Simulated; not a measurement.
# CHSi+ (quintet): trial inputs and their diagnosis

2 inputs are run for CHSi+ (quintet) as typed; the log has to tell whether the result can be used and what must change.

The runs use an electronic-structure code, Gaussian basis; the settings change from run to run.

14 further runs of the same task are left out: 5 that didn't finish, 9 set aside as unsound or not needed.

## (1) What is computed

The geometry is a PBE0/def2-TZVP stationary point (not a proven minimum) of the parent state, kept for this charge and spin.

3 atoms, charge 1, spin multiplicity 5.

Atoms are counted from 1 here; the program's logs count them from 0.

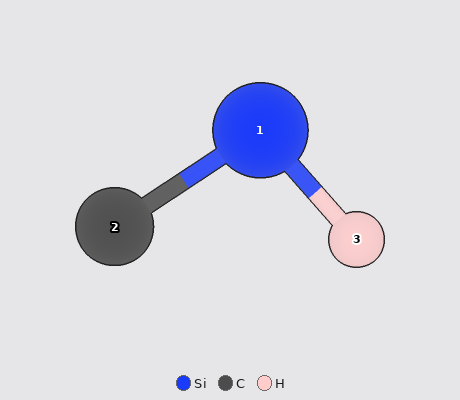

The geometry (silicon blue, carbon dark grey, hydrogen pink); atoms are numbered from 1 in the order of the file.

## (2) Try 1

in.yaml

```yaml
crystal:
  periodic: [false, false, false]
  atoms:
    - {symbol: Si, position_ang: [0.000000, -0.083231, 0.527232]}
    - {symbol: C, position_ang: [0.000000, 0.076222, -1.305753]}
    - {symbol: H, position_ang: [0.000000, 1.410897, 0.868536]}
basis:
  gaussian: {orbitals: 6-31G}
total_charge: 1
magnetization: {spin_polarized: false, initial_magnetization: 4}
hamiltonian: {xc: pbe}
correlation: {active_space: {window: {electrons: 6, orbitals: 6}}}
scf: {lower_state_search: off}
```

Run with:

```console
$ dft run in.yaml --threads 1 --pin off --events-out ev --progress --plain --max-ram 2393MiB
```

What it wrote:

```text
Error: invalid value for `correlation.active_space`: it starts from restricted Hartree–Fock orbitals; set hamiltonian.xc: hf without magnetization.spin_polarized
```

Wall time 0.03 s (1 thread of Arm Neoverse V2, shared host).

Diagnosis: The run was refused. An active space is asked on a functional's orbitals. Fix: start from Hartree-Fock.

## (3) Try 2

in.yaml

```yaml
crystal:
  periodic: [false, false, false]
  atoms:
    - {symbol: Si, position_ang: [0.000000, -0.083231, 0.527232]}
    - {symbol: C, position_ang: [0.000000, 0.076222, -1.305753]}
    - {symbol: H, position_ang: [0.000000, 1.410897, 0.868536]}
basis:
  gaussian: {orbitals: STO-3G}
total_charge: 1
magnetization: {spin_polarized: false, initial_magnetization: 4}
correlation: {active_space: {window: {electrons: 6, orbitals: 6}, states: [{multiplicity: 5, weights: []}]}}
scf: {lower_state_search: light}
```

The command is unchanged.

What it wrote:

```text
Error: set 0 has no weights, but each of its states needs one positive weight
```

It took 0.03 s on 1 thread of Arm Neoverse V2, shared host.

What is wrong: The run was refused. The list of states asked for (weights, spin or count) can't be met. Fix: mend what the message names.

## (4) Summary

```
try               level    ended                                                               cause    time
  1   CASSCF(6,6)/6-31G  refused                 an active space is asked on a functional's orbitals  0.03 s
  2  CASSCF(6,6)/STO-3G  refused  the list of states asked for (weights, spin or count) can't be met  0.03 s
```

2 refused.
